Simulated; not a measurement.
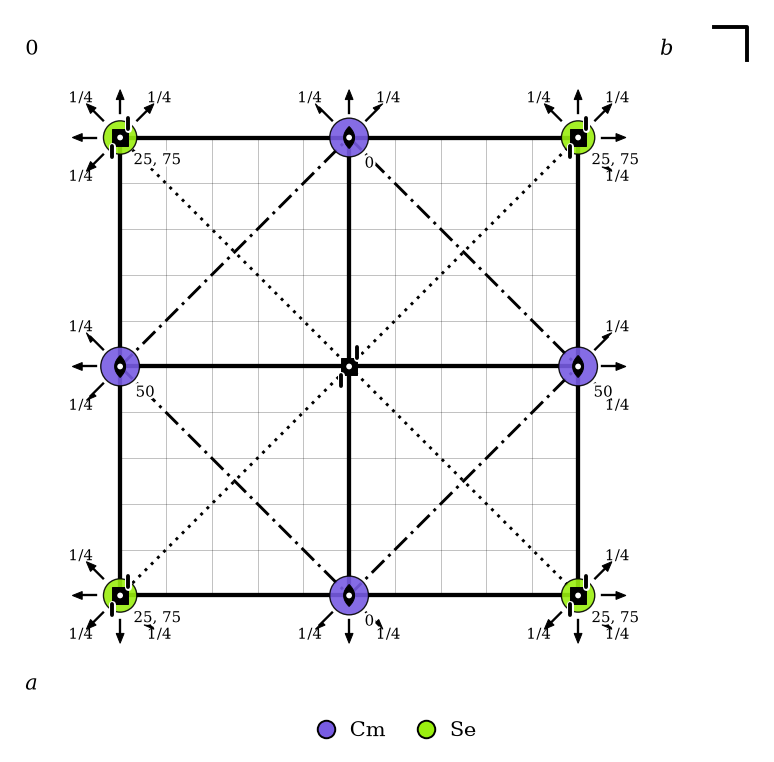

Plan of a unit cell projected along c (a down the page, b across); the numbers are heights in hundredths of c, and atoms on the cell's edges are repeated. The grid marks tenths of a and b. The symmetry elements are drawn over the atoms. Symbols follow the International Tables: origin at the upper left, the third axis towards the viewer; heavy, dashed, dotted, dash-dotted and dash-dot-dot lines are mirror, in-plane glide, out-of-plane glide, diagonal (n; with arrows d) and double (e) glide planes seen edge on; arrows at the rim are 2 (full head) and 2₁ (half head) axes in the plane; the corner sign is a plane parallel to the page; fractions are heights. Handed screw axes carry their printed symbol instead of tails. Source: the end point of a relaxation at fixed volume with DFT PBEsol, scalar-relativistic, plane waves, PAW; the starting structure was generated, so it need not be a known form of this composition. Symmetry computed with spglib at a tolerance of 0.002 Å; standard conventional cell.

a = 4.210 Å, b = 4.210 Å, c = 7.650 Å, α = 90.00°, β = 90.00°, γ = 90.00°.

### What does the cell contain?

2 Cm, 2 Se: CmSe, Z = 2.

### Which space group?

P4₂/mmc (No. 131), primitive tetragonal.

### Give the independent sites, coordinates to two places.

```json
{"atom": "Cm", "site": "2c", "symmetry": "mmm.", "x": "0.00", "y": "0.50", "z": "0.00"}
{"atom": "Se", "site": "2e", "symmetry": "-4m2", "x": "0.00", "y": "0.00", "z": "0.25"}
```

Run time: the PBEsol fixed-volume relaxation behind this (4 atoms in its input) took 75 s (wall time) on 4 threads (processor not recorded). Launch command: `dft run input.yaml --threads 4 --pin off --max-ram 4096MiB --backend cpu --events-out ev --progress --plain --runs-dir out`. The program was a development build.
